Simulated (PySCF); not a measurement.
```yaml
atoms:
  - { symbol: Si, position_ang: [-0.1258, -0.3454, 0.1529] }
  - { symbol: Si, position_ang: [-1.7969, -0.7639, 1.7377] }
  - { symbol: Si, position_ang: [-0.6972, -0.9159, -2.0495] }
  - { symbol: O, position_ang: [0.1276, 1.3158, 0.1886] }
  - { symbol: Si, position_ang: [1.3627, 2.3832, -0.1024] }
  - { symbol: N, position_ang: [1.2594, -1.2826, 0.5755] }
  - { symbol: H, position_ang: [-2.2453, -2.1894, 1.6600] }
  - { symbol: H, position_ang: [-2.9795, 0.1233, 1.5160] }
  - { symbol: H, position_ang: [-1.2625, -0.5124, 3.1150] }
  - { symbol: H, position_ang: [0.4777, -0.6907, -2.9531] }
  - { symbol: H, position_ang: [-1.0974, -2.3543, -2.1479] }
  - { symbol: H, position_ang: [-1.8303, -0.0680, -2.5323] }
  - { symbol: H, position_ang: [2.1327, 1.9837, -1.3227] }
  - { symbol: H, position_ang: [0.7780, 3.7372, -0.3134] }
  - { symbol: H, position_ang: [2.3058, 2.4324, 1.0562] }
  - { symbol: H, position_ang: [1.9918, -1.4965, -0.0917] }
  - { symbol: H, position_ang: [1.5897, -1.3570, 1.5310] }
```

Geometry: PBE0-D3(BJ)/def2-SVP.

The calculation used PySCF 2.14.0, PBE0/pcSseg-1, SCF density, gas phase, non-relativistic.

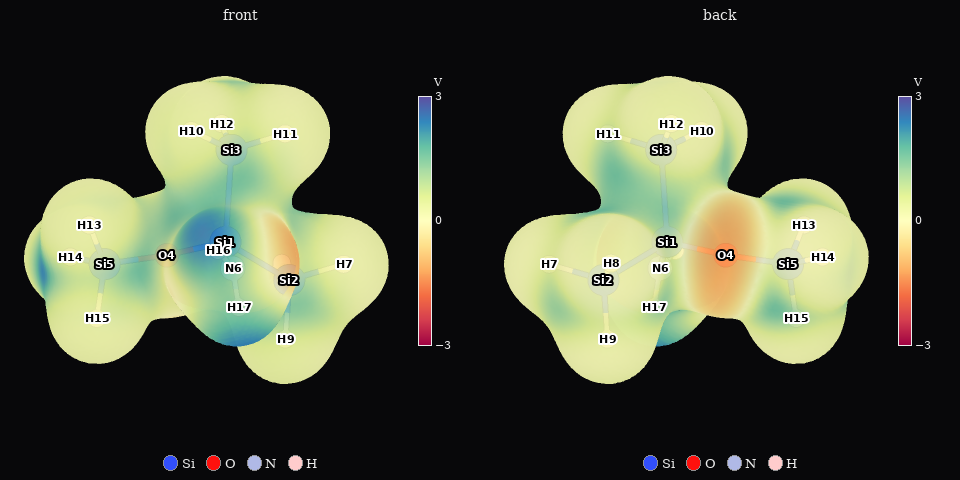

H11NOSi4. The electrostatic potential painted on the density surface at 0.004 e/bohr³, seen from the front and from behind; red is negative and blue positive.

Where is the surface potential most negative and most positive?

The most negative region (about −1.2 V) lies over O4, the most positive (about +2.4 V) over Si5, H16 and H17. O4 is a likely acceptor of a hydrogen bond.

Cost: the PBE0/pcSseg-1 NMR shielding run behind this (17 atoms in its input) took 47 s on one thread of Arm Neoverse V1, with a peak memory of 0.9 GiB. The host was shared with other jobs, which can slow a run.
